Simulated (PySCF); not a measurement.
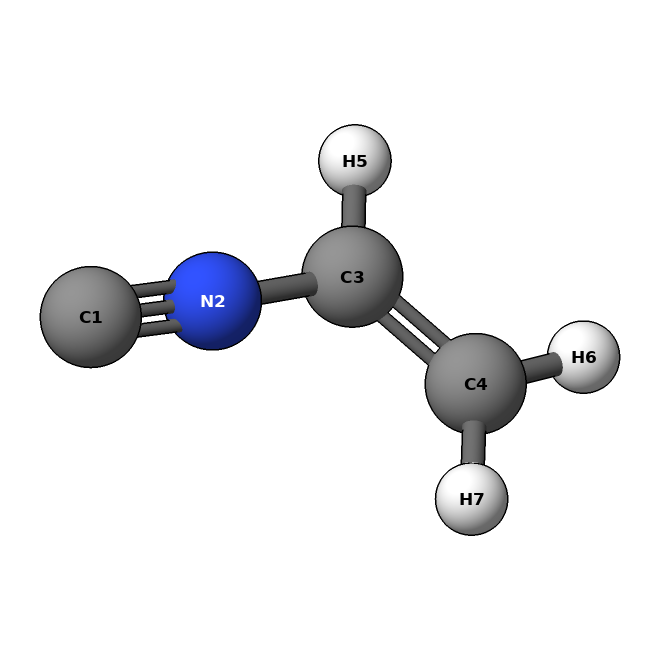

The questions are on isotropic NMR shieldings of the C atoms. The geometry was computed by an optimisation with PBE0-D3(BJ)/def2-SVP. No frequency run is at hand to confirm it as a minimum. Method: GIAO PBE0/pcSseg-1 NMR shielding, non-relativistic, gas phase (PySCF 2.14.0).

Give the isotropic NMR shieldings of the C atoms atom by atom.

| atom | σ (ppm) |
| --- | --- |
| C1 | −11.2 |
| C3 | 57.1 |
| C4 | 55.5 |

Run time: the PBE0/pcSseg-1 NMR shielding run behind this (7 atoms in its input) took 4.9 s on one thread of Arm Neoverse V1, with a peak memory of 0.4 GiB. The host was shared with other jobs.
